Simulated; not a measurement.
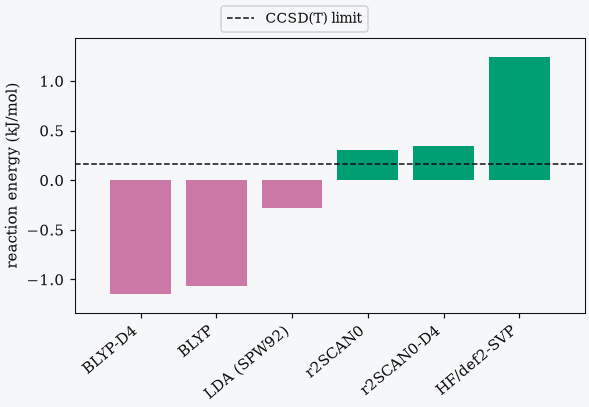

Electronic reaction energy of CH₃Cl₂ISi (C[Si](Cl)(Cl)I) + SiCl₄ (Cl[Si](Cl)(Cl)Cl) → SiICl₃ (Cl[Si](Cl)(Cl)I) + CH₃Cl₃Si (C[Si](Cl)(Cl)Cl) (SMILES in brackets) at several levels (functionals in def2-TZVPP unless a basis is named), isolated molecules at PBE0-D4 triple-zeta geometries, minima by their frequencies, no zero-point or thermal terms. The line is frozen-core CCSD(T) at the basis limit (MP2 extrapolated from triple and quadruple zeta, plus CCSD(T) less MP2 in a smaller set). No dispersion term is added to BLYP and r2SCAN0. The distance of HF/def2-SVP to the limit includes basis error. Core potentials past Kr.

Question: What range do the values span, the line included?

Answer: From −1.1 kJ/mol (BLYP-D4) to 1.2 kJ/mol (HF/def2-SVP).

Question: What do zero-point energy and temperature add?

Answer: Zero-point change −0.1 kJ/mol; at 298.15 K and 1 bar the CCSD(T) limit plus thermal terms gives an enthalpy of reaction of 0.2 and a free energy of −0.6 kJ/mol (harmonic PBE0-D4 modes, ideal gas).

Caveats: outer-core shells are correlated without core-valence functions, which makes the correlated values less sure; spin-orbit coupling is left out, and with I it can shift these values.
